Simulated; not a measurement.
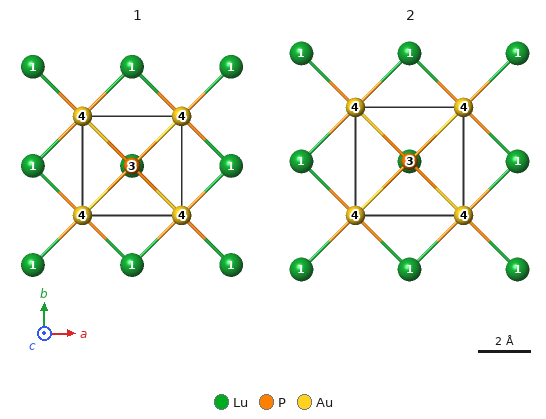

Two geometries of crystalline LuP2Au (a generated structure, set up in P4/mmm) (coarse preliminary run), drawn at one scale. One is the start of a relaxation, the other its converged end. Style: ball-and-stick. Shown: the cell of the calculation, along the c axis.

Computed with DFT PBE, scalar-relativistic, plane waves, PAW. Settings: plane-wave cutoff 420 eV; k-point mesh 4 × 4 × 4; occupations gaussian; smearing width 0.1 eV; no spin polarisation; cell and atoms relaxed; force threshold 0.04 eV/Å; at most 70 steps.

> Which of the two is the end point?

Structure 1 is the relaxed one. No atom moves by more than 0.005 Å relative to the cell. The drawn cell changes as follows: a = b 4.183 → 3.838 Å (−8.2 %), c 5.812 → 5.461 Å (−6.0 %); the volume changes by −20.9 %. Near-neighbour distances that change, for instance: Lu–P 2.958 → 2.714 Å, Au–P 2.958 → 2.714 Å, Lu–P 2.906 → 2.730 Å, Au–P 2.906 → 2.730 Å. The space group stays P4/mmm (No. 123). The energy falls by 269 meV per atom in 3 accepted moves (4 points after the start). All forces vanish by symmetry, so only the cell relaxes. Pressure: −12.90 GPa at the start and −0.24 GPa at the end. At 1 point the geometry stayed and the basis and grid were re-selected for the new cell (energy shift of 0.7 meV per atom at most each time).

Limits of the set-up: the k-point mesh is coarse for a cell with partly filled bands.

The PBE cell relaxation behind this (4 atoms in its input) took 21 s (wall time) on one thread of Arm Neoverse V2, with a peak memory of 0.4 GiB. Command: `dft run input.yaml --threads 1 --pin off --max-ram 2560MiB --backend cpu --events-out ev --progress --plain --runs-dir out`. The host was shared with other jobs. The program was a development build.
